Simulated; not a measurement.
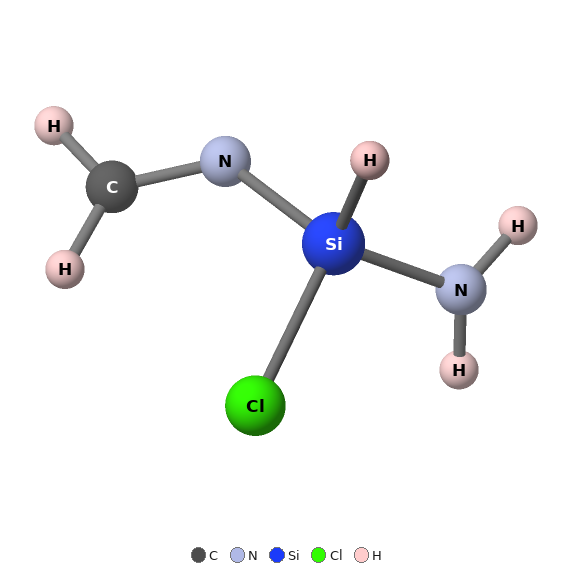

Rendered structure (ball-and-stick style).

The geometry was computed by an optimisation with PBE0-D4/def2-TZVP.

What does the picture show?

The molecule is CH₅ClN₂Si. As SMILES it reads `C=N[Si@H](N)Cl`. It has no ring. Among its groups: imine, Si–H bond, Si–N bond. This geometry has C1 symmetry. Coordination, clear cases only: 1 C trigonal planar; 1 N bent; 1 Si tetrahedral.

The parts below concern this one geometry. Atoms keep their numbers from picture to picture.

Vibrations

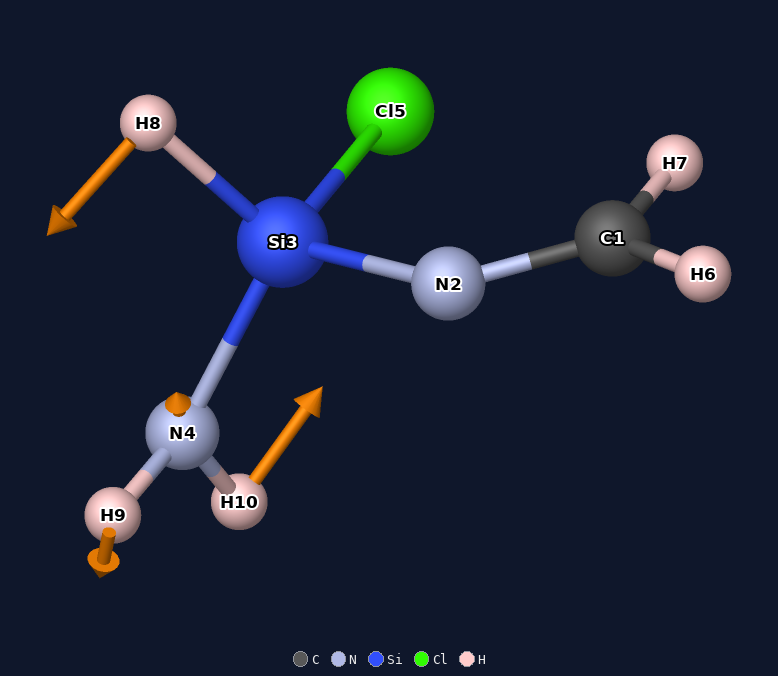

The arrows show one normal mode. Harmonic vibrations computed with RKS PBE0-D4/def2-TZVP at a stationary point of the same level.

Question: What kind of motion is it?

Answer: Mostly angle bending.

Question: At what wavenumber does it lie?

Answer: 891 cm⁻¹; it is mode 13 of 24 counted from the lowest.

Dipole moment

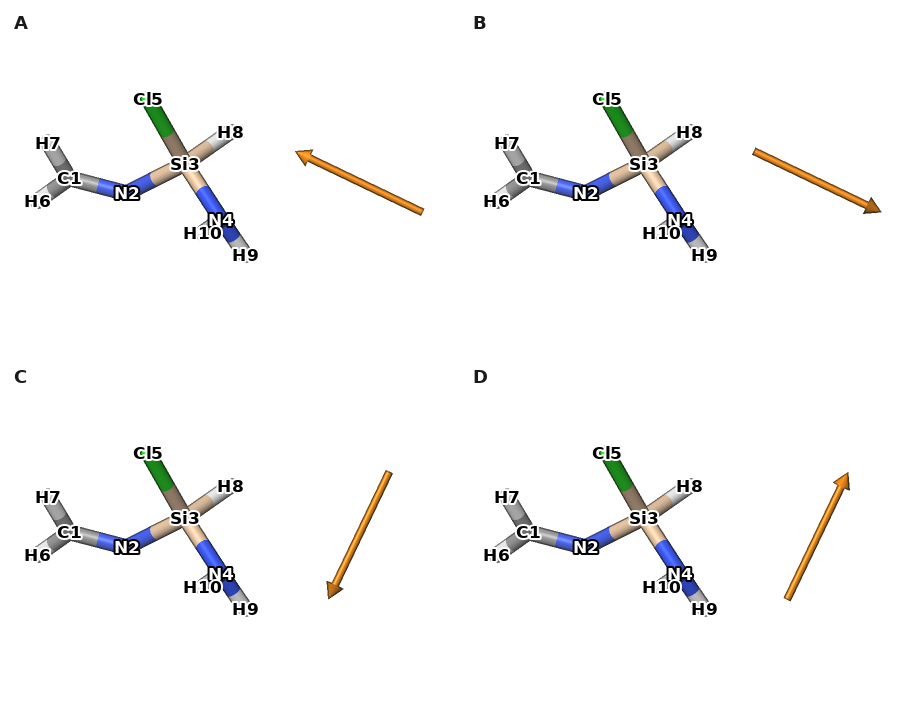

The same molecule four times, each with an arrow. Level of theory: RKS PBE0-D4/def2-TZVP.

Question: Which arrow points along the dipole moment, from the negative to the positive end?

Answer: C. The dipole moment is 1.72 D; it points from the side of Cl5, H8 to the side of H6 (the outermost atoms at the two ends).

Charges

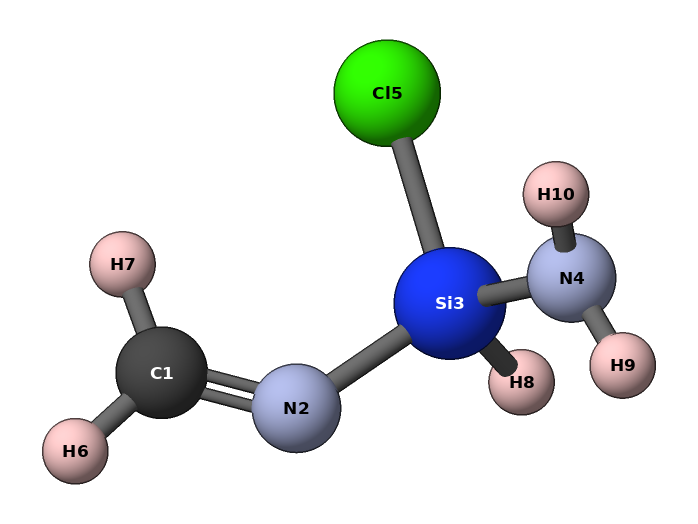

The questions are on Mulliken charges. Method: RKS PBE0-D4/def2-TZVP.

List the Mulliken charges.

| atom | value (e) |
| --- | --- |
| C1 | −0.11 |
| N2 | −0.26 |
| Si3 | 0.55 |
| N4 | −0.61 |
| Cl5 | −0.28 |
| H6 | 0.12 |
| H7 | 0.11 |
| H8 | −0.03 |
| H9 | 0.25 |
| H10 | 0.25 |

Mulliken values depend strongly on the basis set and can even reverse the polarity of a bond.

Wall-clock times with 10 atoms in the input: PBE0-D4/def2-TZVP relaxation, 68 s; PBE0-D4/def2-TZVP vibrational analysis, 2.2 min. They ran on 4 threads of Arm Neoverse V2. This isn't a like-for-like benchmark. The hosts were shared, so the times are rough. The program was a development build.
